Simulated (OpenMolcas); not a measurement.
**A workflow on BHCl (SMILES [BH]Cl)**

Aim: a single-point energy (UHF/STO-3G), then a single-point energy (CASSCF(3,3)/STO-3G), then the energy (CASPT2(3,3)/STO-3G), then the energy (SC-NEVPT2(3,3)/STO-3G), then the energy (MRCI(3,3)/STO-3G) of BHCl. 

The calculation is run with OpenMolcas 26.06.

### Step 1. The system as given

The species is BHCl (3 atoms), meant as a doublet with charge 0. SMILES: `[BH]Cl`. The B1–H3 distance was set to 1.756 Å, away from the relaxed value. At this shape a bond of the SMILES string is far longer than usual.

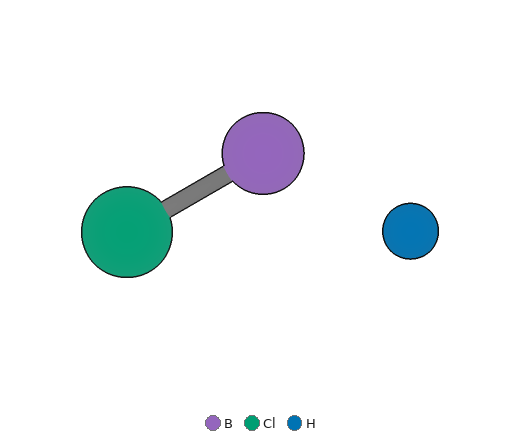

Viewed from a chosen angle; boron purple, chlorine teal, hydrogen blue.

### Step 2. A single-point energy at UHF/STO-3G (run 1)

File step1.input:

```
&gateway
baslib
$CurrDir
coord
3
angstrom
B        0.581371      -0.532371       0.247578
Cl       1.416551       0.769699       0.855278
H       -0.966200      -0.355340      -0.562680
basis
STO-3G
group
NoSym
&seward
&scf
uhf
spin
2
scramble
0.25
prorbitals
1 1
```

The basis set STO-3G is read from a file made from the Basis Set Exchange's data (not shown).

Command:

```sh
$ export MOLCAS_MEM=1860
$ pymolcas step1.input > step1.log
```

What it wrote:

```text
--- Start Module: gateway ---
[...]
--- Stop Module: gateway /rc=_RC_ALL_IS_WELL_ ---
--- Start Module: seward ---
[...]
      Basis functions           15
--- Stop Module: seward /rc=_RC_ALL_IS_WELL_ ---
--- Start Module: scf ---
[...]
       Convergence after  17 Iterations
[...]
::    Total SCF energy                               -479.3641442476
[...]
      Total spin, S                                     0.5680850252
[...]
      Total electronic charge=   23.000000
      Total            charge=   -0.000000
[...]
      Dipole Moment (debye):
      Origin of the operator (angstrom)=    1.1698    0.4405    0.6825
                   X= -1.7511E-01               Y= -6.9162E-01               Z= -1.7846E-01           Total=  7.3543E-01
      Quadrupole Moment (debye*angstrom):
[...]
--- Stop Module: scf /rc=_RC_ALL_IS_WELL_ ---
[...]
```

Wall time 1.8 s (1 thread of Arm Neoverse V1, shared host); peak memory 0.37 GiB.

### Step 3. A single-point energy at CASSCF(3,3)/STO-3G (run 2)

File step2.inp:

```
>>> EXPORT MOLCAS_PRINT=2

&gateway
  baslib=$CurrDir
  coord
  3
  angstrom
  B        0.581371      -0.532371       0.247578
  Cl       1.416551       0.769699       0.855278
  H       -0.966200      -0.355340      -0.562680
  basis=STO-3G
  group=NoSym

&seward

&rasscf
  fileorb=$CurrDir/step1.UnaOrb
  spin=2
  nactel=3 0 0
  inactive=10
  ras2=3
  orblisting=Nothing
```

The basis set STO-3G is read from a file made from the Basis Set Exchange's data (not shown).

Command:

```sh
$ export MOLCAS_MEM=1860
$ pymolcas step2.inp > step2.log
```

What it wrote:

```text
--- Start Module: gateway ---
[...]
--- Stop Module: gateway /rc=_RC_ALL_IS_WELL_ ---
--- Start Module: seward ---
[...]
      Basis functions           15
--- Stop Module: seward /rc=_RC_ALL_IS_WELL_ ---
--- Start Module: rasscf ---
[...]
      Number of active orbitals                  3
[...]
      Spin quantum number                      0.5
[...]
      Active orbitals                            3
[...]
      Number of CSFs                             8
[...]
      Number of root(s) required                 1
[...]
      Convergence after  9 iterations
[...]
      printout of CI-coefficients larger than  0.05 for root  1
      energy=    -479.400099
      conf/sym  111     Coeff  Weight
             1  2u0   0.97190 0.94459
             5  02u   0.09204 0.00847
             7  u02  -0.08787 0.00772
             8  0u2   0.18780 0.03527
      Natural orbitals and occupation numbers for root  1
      sym 1:   1.901347   1.000725   0.097927
      ************************************************************************************************************************
      *                                                    Final results                                                     *
[...]
::    RASSCF root number  1 Total energy:   -479.40009896
[...]
      Total electronic charge=   23.000000
      Total            charge=   -0.000000
[...]
      Dipole Moment (debye):
      Origin of the operator (angstrom)=    1.1698    0.4405    0.6825
                   X= -3.1894E-01               Y= -9.0759E-01               Z= -2.8211E-01           Total=  1.0025E+00
      Quadrupole Moment (debye*angstrom):
[...]
--- Stop Module: rasscf /rc=_RC_ALL_IS_WELL_ ---
[...]
```

Wall time 1.8 s (1 thread of Arm Neoverse V1, shared host); peak memory 0.37 GiB.

### Step 4. The energy at CASPT2(3,3)/STO-3G (run 3)

File step3.input:

```
* BClH CASPT2
>>> EXPORT MOLCAS_PRINT=2
&gateway
baslib = $CurrDir
coord
3
angstrom
B        0.581371      -0.532371       0.247578
Cl       1.416551       0.769699       0.855278
H       -0.966200      -0.355340      -0.562680
basis = STO-3G
group = NoSym
&seward
&rasscf
fileorb = $CurrDir/step2.RasOrb
spin = 2
nactel = 3 0 0
inactive = 10
ras2 = 3
orblisting = Nothing
&caspt2
imaginary = 0.1
frozen = 6
```

The basis set STO-3G is read from a file made from the Basis Set Exchange's data (not shown).

Command:

```sh
$ export MOLCAS_MEM=1860
$ pymolcas step3.input > step3.log
```

What it wrote:

```text
--- Start Module: gateway ---
[...]
--- Stop Module: gateway /rc=_RC_ALL_IS_WELL_ ---
[...]
      Basis functions           15
[...]
--- Start Module: rasscf ---
[...]
      Number of active orbitals                  3
[...]
      Spin quantum number                      0.5
[...]
      Active orbitals                            3
[...]
      Number of CSFs                             8
[...]
      Number of root(s) required                 1
[...]
      Convergence after  4 iterations
[...]
      printout of CI-coefficients larger than  0.05 for root  1
      energy=    -479.400099
      conf/sym  111     Coeff  Weight
             1  2u0   0.97190 0.94459
             5  02u   0.09204 0.00847
             7  u02  -0.08787 0.00772
             8  0u2   0.18780 0.03527
      Natural orbitals and occupation numbers for root  1
      sym 1:   1.901347   1.000725   0.097927
      ************************************************************************************************************************
      *                                                    Final results                                                     *
[...]
::    RASSCF root number  1 Total energy:   -479.40009896
[...]
      Total electronic charge=   23.000000
      Total            charge=   -0.000000
[...]
      Dipole Moment (debye):
      Origin of the operator (angstrom)=    1.1698    0.4405    0.6825
                   X= -3.1895E-01               Y= -9.0760E-01               Z= -2.8212E-01           Total=  1.0025E+00
      Quadrupole Moment (debye*angstrom):
[...]
--- Stop Module: rasscf /rc=_RC_ALL_IS_WELL_ ---
--- Start Module: caspt2 ---
[...]
 ###    WARNING: User changed nr of frozen orbitals.                         ###
 ###############################################################################
[...]
      E2 (Variational):          -0.0245822494
      Total energy:            -479.4246812104
[...]
      Reference weight:           0.98588
[...]
::    CASPT2 Root  1     Total energy:   -479.42468121
[...]
--- Stop Module: caspt2 /rc=_RC_ALL_IS_WELL_ ---
[...]
```

Run time: 1.8 s. Hardware: 1 thread of Arm Neoverse V1, shared host; peak memory 0.37 GiB.

### Step 5. A single-point energy at SC-NEVPT2(3,3)/STO-3G (run 4)

File step4.input:

```
* BClH NEVPT2

&GATEWAY
 BasLib=$CurrDir
 Coord
 3
 angstrom
 B        0.581371      -0.532371       0.247578
 Cl       1.416551       0.769699       0.855278
 H       -0.966200      -0.355340      -0.562680
 Basis=STO-3G
 Group=NoSym

&SEWARD

&RASSCF
 FileOrb=$CurrDir/step2.RasOrb
 Spin=2
 Nactel=3 0 0
 Inactive=10
 Ras2=3
 OrbListing=Nothing

&CASPT2
 SC-NEVPT2
 Frozen=6
```

The basis set STO-3G is read from a file made from the Basis Set Exchange's data (not shown).

Command:

```sh
$ export MOLCAS_MEM=1860
$ pymolcas step4.input > step4.log
```

What it wrote:

```text
--- Start Module: gateway ---
[...]
--- Stop Module: gateway /rc=_RC_ALL_IS_WELL_ ---
[...]
      Basis functions           15
[...]
--- Start Module: rasscf ---
[...]
      Number of active orbitals                  3
[...]
      Spin quantum number                      0.5
[...]
      Active orbitals                            3
[...]
      Number of CSFs                             8
[...]
      Number of root(s) required                 1
[...]
      Convergence after  4 iterations
[...]
      printout of CI-coefficients larger than  0.05 for root  1
      energy=    -479.400099
      conf/sym  111     Coeff  Weight
             1  2u0   0.97190 0.94459
             5  02u   0.09204 0.00847
             7  u02  -0.08787 0.00772
             8  0u2   0.18780 0.03527
      Natural orbitals and occupation numbers for root  1
      sym 1:   1.901347   1.000725   0.097927
      ************************************************************************************************************************
      *                                                    Final results                                                     *
[...]
::    RASSCF root number  1 Total energy:   -479.40009896
[...]
      Total electronic charge=   23.000000
      Total            charge=   -0.000000
[...]
      Dipole Moment (debye):
      Origin of the operator (angstrom)=    1.1698    0.4405    0.6825
                   X= -3.1895E-01               Y= -9.0760E-01               Z= -2.8212E-01           Total=  1.0025E+00
      Quadrupole Moment (debye*angstrom):
[...]
--- Stop Module: rasscf /rc=_RC_ALL_IS_WELL_ ---
--- Start Module: caspt2 ---
[...]
 ###    WARNING: User changed nr of frozen orbitals.                         ###
 ###############################################################################
[...]
      E2 (Variational):          -0.0237724801
[...]
      E2 (Variational):          -0.0236432542
      Total energy:            -479.4237422152
[...]
      Reference weight:           0.98692
[...]
::    SC-NEVPT2 Root  1     Total energy:   -479.42374222
[...]
--- Stop Module: caspt2 /rc=_RC_ALL_IS_WELL_ ---
[...]
```

Run time: 1.8 s. Hardware: 1 thread of Arm Neoverse V1, shared host; peak memory 0.37 GiB.

### Step 6. The energy at MRCI(3,3)/STO-3G (run 5)

File step5.inp:

```
* BClH MRCI
>>> EXPORT MOLCAS_PRINT=2

&GATEWAY
 BASLIB
 $CurrDir
 COORD
 3
 angstrom
 B        0.581371      -0.532371       0.247578
 Cl       1.416551       0.769699       0.855278
 H       -0.966200      -0.355340      -0.562680
 BASIS
 STO-3G
 GROUP
 NoSym

&SEWARD

&RASSCF
 FILEORB
 $CurrDir/step2.RasOrb
 SPIN
 2
 NACTEL
 3 0 0
 INACTIVE
 10
 RAS2
 3
 ORBLISTING
 Nothing

&MOTRA
 LUMORB
 FROZEN
 6

&GUGA
 ELECTRONS
 11
 SPIN
 2
 INACTIVE
 4
 ACTIVE
 3
 CIALL
 1

&MRCI
 SDCI
```

The basis set STO-3G is read from a file made from the Basis Set Exchange's data (not shown).

Command:

```sh
$ export MOLCAS_MEM=1860
$ pymolcas step5.inp > step5.log
```

What it wrote:

```text
--- Start Module: gateway ---
[...]
--- Stop Module: gateway /rc=_RC_ALL_IS_WELL_ ---
[...]
      Basis functions           15
[...]
      Number of active orbitals                  3
[...]
      Spin quantum number                      0.5
[...]
      Active orbitals                            3
[...]
      Number of CSFs                             8
[...]
      Number of root(s) required                 1
[...]
      Convergence after  4 iterations
[...]
      printout of CI-coefficients larger than  0.05 for root  1
      energy=    -479.400099
      conf/sym  111     Coeff  Weight
             1  2u0   0.97190 0.94459
             5  02u   0.09204 0.00847
             7  u02  -0.08787 0.00772
             8  0u2   0.18780 0.03527
      Natural orbitals and occupation numbers for root  1
      sym 1:   1.901347   1.000725   0.097927
      ************************************************************************************************************************
      *                                                    Final results                                                     *
[...]
::    RASSCF root number  1 Total energy:   -479.40009896
[...]
      Dipole Moment (debye):
      Origin of the operator (angstrom)=    1.1698    0.4405    0.6825
                   X= -3.1895E-01               Y= -9.0760E-01               Z= -2.8212E-01           Total=  1.0025E+00
      Quadrupole Moment (debye*angstrom):
[...]
      *** WARNING: Default frozen orbitals is overwritten by user input.
      *** Default values:   6
[...]
--- Start Module: guga ---
[...]
--- Stop Module: guga /rc=_RC_ALL_IS_WELL_ ---
--- Start Module: mrci ---
[...]
       (But an ACPF correction will be computed)
       USE THE DEFAULT ACPF G-VALUE GFAC=  0.18181818181818182
[...]
                      CI ENERGY:  -479.43323512
[...]
                ACPF CORRECTION:    -0.00096128
[...]
      Total electronic charge=   23.000000
      Total            charge=   -0.000000
[...]
     ACPF CORRECTION:     -0.00096128
[...]
  CI State   1     Total energy:   -479.43323512     QDav:     -0.00118252     QACPF:     -0.00096128
[...]
--- Stop Module: mrci /rc=_RC_ALL_IS_WELL_ ---
[...]
```

Run time: 1.9 s. Hardware: 1 thread of Arm Neoverse V1, shared host; peak memory 0.37 GiB.

### Step 7. Summary of results

```
                                                    quantity          value
                             run 1, UHF/STO-3G: total energy  -479.36414 Eh
                            run 1, UHF/STO-3G: dipole moment         0.74 D
       run 1, UHF/STO-3G: HOMO energy (highest over α and β)       -8.16 eV
        run 1, UHF/STO-3G: LUMO energy (lowest over α and β)        6.07 eV
                                     run 1, UHF/STO-3G: ⟨S²⟩          0.891
                     run 2, CASSCF(3,3)/STO-3G: total energy  -479.40010 Eh
   run 2, CASSCF(3,3)/STO-3G: dipole moment (CASSCF density)         1.00 D
                     run 3, CASPT2(3,3)/STO-3G: total energy  -479.42468 Eh
   run 3, CASPT2(3,3)/STO-3G: dipole moment (CASSCF density)         1.00 D
                  run 4, SC-NEVPT2(3,3)/STO-3G: total energy  -479.42374 Eh
run 4, SC-NEVPT2(3,3)/STO-3G: dipole moment (CASSCF density)         1.00 D
                       run 5, MRCI(3,3)/STO-3G: total energy  -479.43324 Eh
     run 5, MRCI(3,3)/STO-3G: dipole moment (CASSCF density)         1.00 D
```

In words: ⟨S²⟩ (run 1, UHF/STO-3G) is 0.89 where a pure doublet has 0.75: the reference is spin-contaminated. Mulliken charges (run 2, CASSCF(3,3)/STO-3G) run from -0.20 on Cl2 to +0.26 on B1. Mulliken charges (run 4, SC-NEVPT2(3,3)/STO-3G) of the CASSCF density run from -0.20 on Cl2 to +0.26 on B1.
